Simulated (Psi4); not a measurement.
# A workflow on C2H2FP (SMILES FC1=CP1)

We compute a geometry optimisation (CAM-B3LYP/6-31G*), then vibrational wavenumbers, then the vertical excitations (TD-CAM-B3LYP/6-31G*) of C2H2FP. 

The results are computed with Psi4 1.11.

**1. Starting point**

The species is C2H2FP (6 atoms), typed as a singlet with charge 0. SMILES: `FC1=CP1`. The shape comes from GFN2-xTB, which is rough for such elements, and wasn't checked as a minimum. The run starts from this shape.

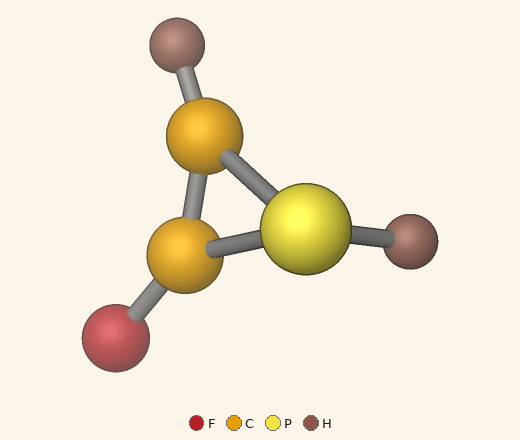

The structure, seen from a chosen angle (fluorine red, carbon amber, phosphorus yellow, hydrogen brown).

**2. A geometry optimisation at CAM-B3LYP/6-31G(d) (density fitting, Cartesian functions) (run 1)**

c2h2fp.dat reads:

```
memory 1600 mb

molecule m {
  0 1
  F     -1.328690    -1.276320     0.883530
  C     -0.498350    -0.518260     0.197520
  C      0.765540    -0.314070    -0.052530
  P     -0.336720     0.818860    -1.036160
  H      1.766220    -0.626830     0.140790
  H     -0.368000     1.916620    -0.133160
}

set {
  basis        6-31G*
  geom_maxiter 60
}

optimize('cam-b3lyp')
print_variables()
```

Command:

```console
$ psi4 -i c2h2fp.dat -o c2h2fp.out -n 1
```

c2h2fp.out:

```text
Psi4 1.11 release

gradient() will perform analytic gradient computation.

   => Loading Basis Set <=

    Name: 6-31G*
    Role: ORBITAL
    Keyword: BASIS

         ---------------------------------------------------------
                                   SCF
                              RKS Reference
                        1 Threads,   1525 MiB Core
         ---------------------------------------------------------

  ==> Geometry <==

    Molecular point group: c1
    Full point group: C1

    Geometry (in Angstrom), charge = 0, multiplicity = 1:

[... 161 lines left out ...]
   @DF-RKS iter  10:  -518.41691741998193   -2.10412e-09   1.24894e-07 DIIS
[... 331 lines left out ...]
   @DF-RKS iter   6:  -518.41789046174165   -3.99511e-08   1.36207e-06 DIIS
[... 246 lines left out ...]
   @DF-RKS iter   4:  -518.41796344166687   -9.84900e-08   2.36217e-06 DIIS
[... 246 lines left out ...]
   @DF-RKS iter   2:  -518.41797991119961   -1.78130e-06   3.32647e-05 DIIS
[... 246 lines left out ...]
   @DF-RKS iter   1:  -518.41798290458507   -2.98796e-04   1.34869e-05 DIIS
[... 246 lines left out ...]
   @DF-RKS iter   1:  -518.41798753038302   -2.00998e-04   5.78416e-06 DIIS
[... 219 lines left out ...]
  "SCF TOTAL ENERGY"            =>    -518.417987806577
[... 5 lines left out ...]
  Array Variable Map:
  ----------------------------------------------------------------------------
  "CURRENT DIPOLE"              =>       0.422745255657 ... 0.203773374844 1 by 3
  "CURRENT GRADIENT"            =>      -0.000023584144 ... -0.000021069777 6 by 3
  "DFT TOTAL GRADIENT"          =>      -0.000023584144 ... -0.000021069777 6 by 3
  "SCF DIPOLE"                  =>       0.422745255657 ... 0.203773374844 1 by 3
  "SCF TOTAL ENERGIES"          =>    -518.417786532225 ... -518.417987806577 1 by 9
  "SCF TOTAL GRADIENT"          =>      -0.000023584144 ... -0.000021069777 6 by 3

    Psi4 run time: 0:00:55.78

[set-up sections that repeat, and orbital energies of the middle runs, are left out above]
```

On the terminal:

```text
Optimizer: Optimization complete!
```

It took 58 s on 1 thread of Intel Xeon Platinum 8175M at 2.50GHz (Skylake/Cascade Lake), shared host; peak memory 0.52 GiB.

The path in brief:

```tsv
step	energy from the first frame kept (eV)	largest force (eV/Å)
0	0.0000	1.4648
1	-0.0265	0.2167
2	-0.0285	0.1253
3	-0.0290	0.0498
4	-0.0290	0.0359
5	-0.0291	0.0109
```

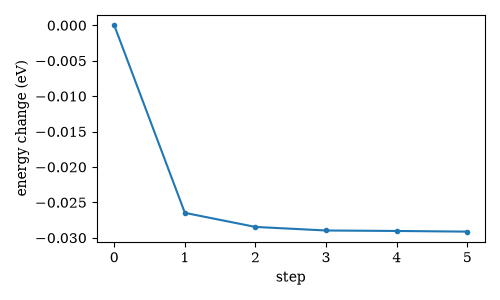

Energy along the run.

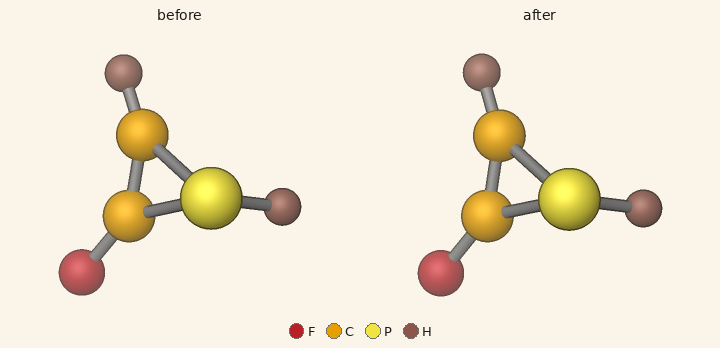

Before and after, at one scale.

After the run. Bond lengths: F1–C2 1.316 Å, C2–C3 1.289 Å, C2–P4 1.806 Å, C3–P4 1.870 Å, C3–H5 1.078 Å, P4–H6 1.438 Å. Angles: F1–C2–C3 143.1°, F1–C2–P4 144.8°, C3–C2–P4 72.1°, C2–C3–P4 66.8°, C2–P4–C3 41.0°, C2–C3–H5 148.6°, P4–C3–H5 144.6°, C2–P4–H6 100.4°, C3–P4–H6 101.1°.

**3. Vibrational wavenumbers at CAM-B3LYP/6-31G(d) (density fitting, Cartesian functions) (run 2)**

c2h2fp.inp reads:

```
memory 1.6 GB

molecule system {
  0 1
  F     -1.331329    -1.263789     0.865636
  C     -0.487082    -0.515858     0.188093
  C      0.767002    -0.333369    -0.048629
  P     -0.340224     0.816354    -1.021932
  H      1.788639    -0.629160     0.126659
  H     -0.384564     1.960925    -0.153187
  symmetry c1
}

set {
  reference rks
  t 600.0
  rotational_symmetry_number 1
}

frequency("cam-b3lyp/6-31G*")
```

Command:

```console
$ psi4 -i c2h2fp.inp -o c2h2fp.out -n 1
```

c2h2fp.out:

```text
Psi4 1.11 release

         ----------------------------------------------------------
                                   FINDIF
         ----------------------------------------------------------

[... 656 lines left out ...]
                           Total Energy        Delta E     RMS |[F,P]|
[... 764 lines left out ...]
   @DF-RKS iter   9:  -518.41798763566476   -1.36763e-08   7.05440e-07 DIIS
[... 793 lines left out ...]
    Two-Electron Energy =                 370.0085482238516761
[... 852 lines left out ...]
    Weights Tolerance      =       1.00E-15
[... 740 lines left out ...]
   @DF-RKS iter  11:  -518.41798667195394   -1.18234e-10   2.80191e-08 DIIS
[... 793 lines left out ...]
    Empirical Dispersion Energy =           0.0000000000000000
[... 964 lines left out ...]
    Translational S                         42.374 [cal/(mol K)]      177.292 [J/(mol K)]       0.06752689 [mEh/K] (mol. weight = 75.9878 [u], P = 101325.00 [Pa])
[... 49 lines left out ...]
  Gibbs free energy, G = H - T * S
    Electronic contrib to G beyond E_e       0.000 [kcal/mol]        0.000 [kJ/mol]       0.00000000 [Eh]
    Translational contrib to G             -22.443 [kcal/mol]      -93.903 [kJ/mol]      -0.03576592 [Eh]
    Rotational contrib to G                -14.225 [kcal/mol]      -59.519 [kJ/mol]      -0.02266957 [Eh]
    Vibrational contrib to G                17.739 [kcal/mol]       74.219 [kJ/mol]       0.02826838 [Eh]
  Correction G                             -18.930 [kcal/mol]      -79.204 [kJ/mol]      -0.03016711 [Eh]
  Total G, Gibbs energy at  600.00 [K]                                                 -518.44815493 [Eh]
  *** Absolute Gibbs energy, not a free energy of formation ***

    Psi4 run time: 0:05:21.31

[set-up sections that repeat, and orbital energies of the middle runs, are left out above]
```

The script printed:

```text
Warning: used thermodynamics relations inappropriate for low-frequency modes: ['345.1939' '351.6961']
```

It took 5.4 min on 1 thread of Intel Xeon Platinum 8175M at 2.50GHz (Skylake/Cascade Lake), shared host; peak memory 0.51 GiB.

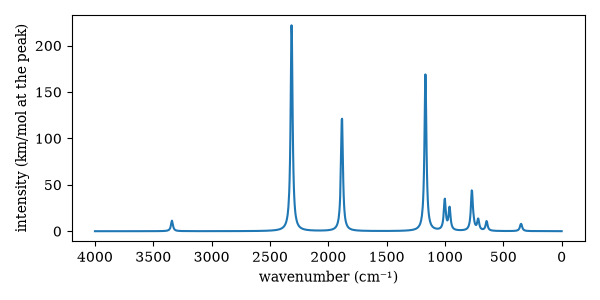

Harmonic infrared spectrum, unscaled, lines broadened by 10 cm⁻¹.

**4. The vertical excitations at TD-CAM-B3LYP/6-31G(d) (density fitting, Cartesian functions, save jk yes) (run 3)**

calc.py reads:

```python
import psi4

psi4.set_memory(1600000000)
psi4.set_num_threads(1)
psi4.set_output_file('output.dat', False)

mol = psi4.geometry("""
0 1
F     -1.331329    -1.263789     0.865636
C     -0.487082    -0.515858     0.188093
C      0.767002    -0.333369    -0.048629
P     -0.340224     0.816354    -1.021932
H      1.788639    -0.629160     0.126659
H     -0.384564     1.960925    -0.153187
symmetry c1
""")

psi4.set_options({
    'basis': '6-31G*',
    'reference': 'rks',
    'save_jk': True,
})

from psi4.driver.procrouting.response.scf_response import tdscf_excitations
E, wfn = psi4.energy("cam-b3lyp", return_wfn=True)
states = tdscf_excitations(wfn, states=6, tda=False)
for k, s in enumerate(states, 1):
    print(f"root {k}: {s['EXCITATION ENERGY'] * 27.211386:.4f} eV  f = {s['OSCILLATOR STRENGTH (LEN)']:.4f}  {s['SYMMETRY']}")
print('E =', round(E, 9))
for k, v in sorted(psi4.core.scalar_variables().items()):
    print(f'{k:45s} {v:18.10f}')
```

Command:

```console
$ python calc.py
```

output.dat:

```text
Psi4 1.11 release

   => Loading Basis Set <=

    Name: 6-31G*
    Role: ORBITAL
    Keyword: BASIS

         ---------------------------------------------------------
                                   SCF
                              RKS Reference
                        1 Threads,   1525 MiB Core
         ---------------------------------------------------------

  ==> Geometry <==

    Molecular point group: c1
    Full point group: C1

    Geometry (in Angstrom), charge = 0, multiplicity = 1:

[... 152 lines left out ...]
   @DF-RKS iter   1:  -518.32543864326885   -2.17619e-01   6.36275e-03 DIIS/ADIIS
[... 5 lines left out ...]
   @DF-RKS iter   7:  -518.41798771141339   -1.32249e-06   4.34541e-06 DIIS
[... 41 lines left out ...]
    Nuclear Repulsion Energy =            142.0451566837333246
[... 5 lines left out ...]
    Total Energy =                       -518.4179878201028941
[... 67 lines left out ...]
**********                               WARNING                                **********
[... 41 lines left out ...]
Excited State    5 (1 A):   0.27165 au   167.73 nm f = 0.0215
[... 7 lines left out ...]
Excited State    6 (1 A):   0.29166 au   156.22 nm f = 0.0834
  Sums of squares: Xssq =  1.005588e+00; Yssq =  5.587672e-03; Xssq - Yssq =  1.000000e+00
     16a  ->  21a    -0.242578 ( 5.884%)
     17a  ->  21a    -0.625203 (39.088%)
     17a  ->  22a     0.132173 ( 1.747%)
[... 5 lines of this table left out ...]
     19a  ->  23a    -0.132506 ( 1.756%)

******************************************************************************************
**********                               WARNING                                **********
**********       The names of excited state variables changed between 1.5       **********
**********     and 1.6. For a quick solution, remove the symmetry specifier     **********
**********   from the variable name. For full details, see 'Notes on Psivars'   **********
**********                        in the documentation.                         **********
******************************************************************************************
```

Standard output:

```text
root 1: 5.2136 eV  f = 0.0106  A
root 2: 6.2981 eV  f = 0.0182  A
root 3: 6.9416 eV  f = 0.0130  A
root 4: 7.2689 eV  f = 0.0085  A
root 5: 7.3920 eV  f = 0.0215  A
root 6: 7.9364 eV  f = 0.0834  A
E = -518.41798782
CURRENT ENERGY                                   -518.4179878201
CURRENT REFERENCE ENERGY                         -518.4179878201
DD SOLVATION ENERGY                                 0.0000000000
DFT FUNCTIONAL TOTAL ENERGY                      -518.4179878201
DFT TOTAL ENERGY                                 -518.4179878201
DFT VV10 ENERGY                                     0.0000000000
DFT XC ENERGY                                     -33.8671615549
GRID ELECTRONS ALPHA                               18.9999999382
GRID ELECTRONS BETA                                18.9999999382
GRID ELECTRONS TOTAL                               37.9999998764
NUCLEAR REPULSION ENERGY                          142.0451566837
ONE-ELECTRON ENERGY                              -996.5974989423
PCM POLARIZATION ENERGY                             0.0000000000
PE ENERGY                                           0.0000000000
SCF ITERATION ENERGY                             -518.4179878201
SCF ITERATIONS                                      9.0000000000
SCF TOTAL ENERGY                                 -518.4179878201
TWO-ELECTRON ENERGY                               370.0015159934
XC GRID RADIAL POINTS                              75.0000000000
XC GRID SPHERICAL POINTS                          302.0000000000
XC GRID TOTAL POINTS                           129841.0000000000
```

Run time: 40 s. Hardware: 1 thread of Intel Xeon Platinum 8175M at 2.50GHz (Skylake/Cascade Lake), shared host; peak memory 0.48 GiB.

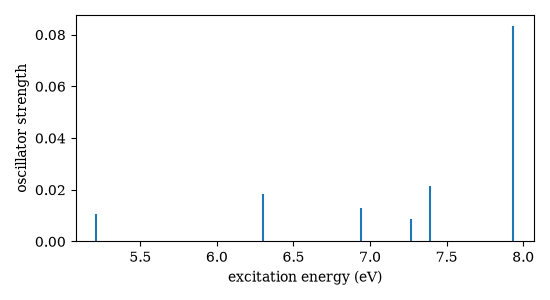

Vertical excitations as sticks.

The roots found:

```tsv
excited state	energy (eV)	strength	label
1	5.214	0.0106	A 1
2	6.298	0.0182	A 1
3	6.942	0.0130	A 1
4	7.269	0.0085	A 1
5	7.392	0.0215	A 1
6	7.936	0.0834	A 1
```

**5. Summary of results**

```
                                                                       quantity             value
                               run 1, CAM-B3LYP/6-31G*: total energy at the end     -518.41799 Eh
                                         run 1, CAM-B3LYP/6-31G*: dipole moment            1.20 D
                                           run 1, CAM-B3LYP/6-31G*: HOMO energy          -8.09 eV
                                           run 1, CAM-B3LYP/6-31G*: LUMO energy           1.03 eV
                                         run 1, CAM-B3LYP/6-31G*: HOMO–LUMO gap           9.11 eV
                            run 2, CAM-B3LYP/6-31G*: lowest harmonic wavenumber          345 cm⁻¹
                           run 2, CAM-B3LYP/6-31G*: highest harmonic wavenumber         3340 cm⁻¹
                                     run 2, CAM-B3LYP/6-31G*: zero-point energy       85.2 kJ/mol
run 2, CAM-B3LYP/6-31G*: ideal-gas entropy at 600 K (symmetry number 1 as used)  80.5 cal/(mol K)
                  run 3, TD-CAM-B3LYP/6-31G*: ground-state or mean-field energy     -518.41799 Eh
        run 3, TD-CAM-B3LYP/6-31G*: dipole moment (CAM-B3LYP Kohn–Sham density)            1.20 D
         run 3, TD-CAM-B3LYP/6-31G*: HOMO energy (CAM-B3LYP Kohn–Sham orbitals)          -8.09 eV
         run 3, TD-CAM-B3LYP/6-31G*: LUMO energy (CAM-B3LYP Kohn–Sham orbitals)           1.03 eV
       run 3, TD-CAM-B3LYP/6-31G*: HOMO–LUMO gap (CAM-B3LYP Kohn–Sham orbitals)           9.11 eV
                           run 3, TD-CAM-B3LYP/6-31G*: lowest excitation energy           5.21 eV
```

In words: The optimisation (run 1, CAM-B3LYP/6-31G*) took 6 steps and changed the energy by -0.029 eV. All 12 modes are real, so the shape is a minimum at this level. The brightest of the 6 transitions from the ground state lies at 7.94 eV (156 nm, f = 0.083); the lowest, at 5.21 eV, has f = 0.011.
